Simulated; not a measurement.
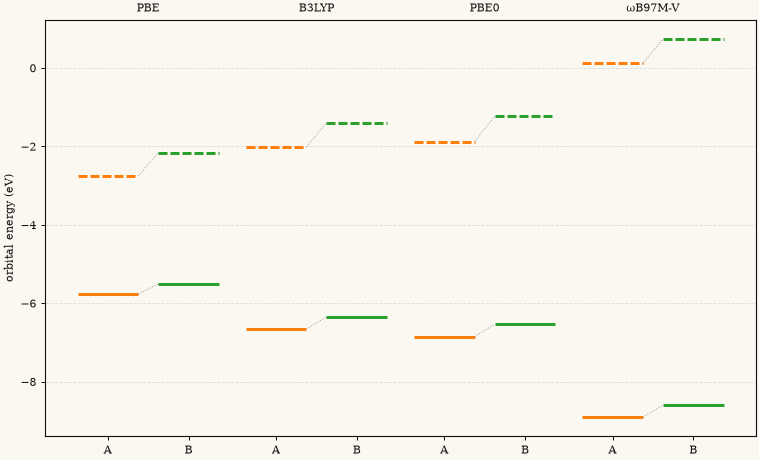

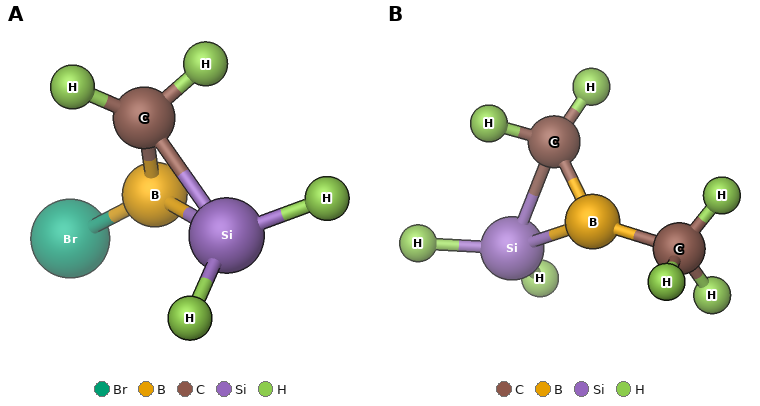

One change: A, CH₄BBrSi (SMILES BrB1C[SiH2]1), becomes B, C₂H₇BSi (SMILES CB1C[SiH2]1). Br on B is replaced by CH₃. HOMO (solid) and LUMO (dashed) computed in def2-TZVPP at PBE0-D4/def2-TZVP geometries, both minima by their frequencies, gas phase. Empty levels above zero depend strongly on the basis.

**What does the change do to HOMO and LUMO?**

PBE: the HOMO rises by 0.26 eV, the LUMO rises by 0.60 eV, and the separation goes from 3.01 to 3.35 eV. B3LYP: the HOMO rises by 0.31 eV, the LUMO rises by 0.63 eV, and the separation goes from 4.64 to 4.96 eV. PBE0: the HOMO rises by 0.32 eV, the LUMO rises by 0.65 eV, and the separation goes from 4.97 to 5.31 eV. ωB97M-V: the HOMO rises by 0.31 eV, the LUMO rises by 0.63 eV, and the separation goes from 9.03 to 9.34 eV.

**Do the functionals agree on the effect?**

They agree on the direction for both levels; the HOMO shift lies between 0.26 and 0.32 eV and the LUMO shift between 0.60 and 0.65 eV, while the separations themselves differ by up to 6.0 eV between functionals.
